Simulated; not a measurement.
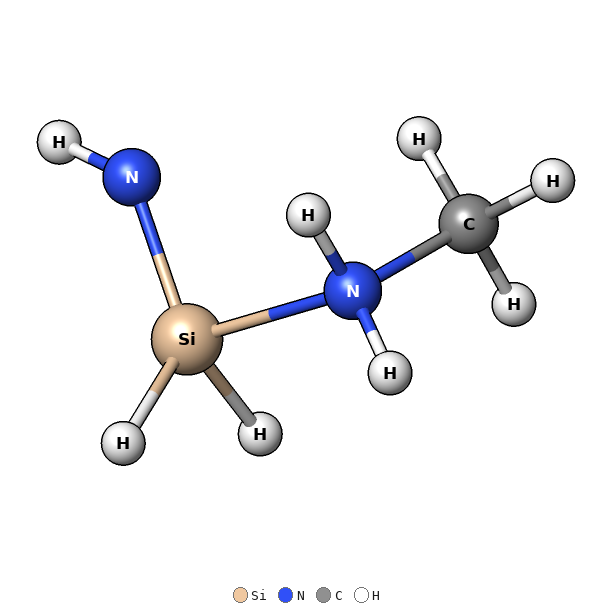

Harmonic vibrations computed with RKS PBE0-D4/def2-TZVP at a stationary point of the same level.

> How many imaginary frequencies does it have?

A minimum: no imaginary frequency, and the lowest mode lies at 47 cm⁻¹.

> List the wavenumbers.

30 modes: 47, 132, 200, 241, 301, 496, 602, 630, 691, 706, 867, 997, 1032, 1054, 1086, 1113, 1266, 1347, 1437, 1494, 1506, 1607, 2074, 2106, 3071, 3159, 3174, 3459, 3551, 3698 cm⁻¹.

Cost: the PBE0-D4/def2-TZVP vibrational analysis behind this (12 atoms in its input) took 2 min of wall time on 4 threads (processor not recorded). The program was a development build.
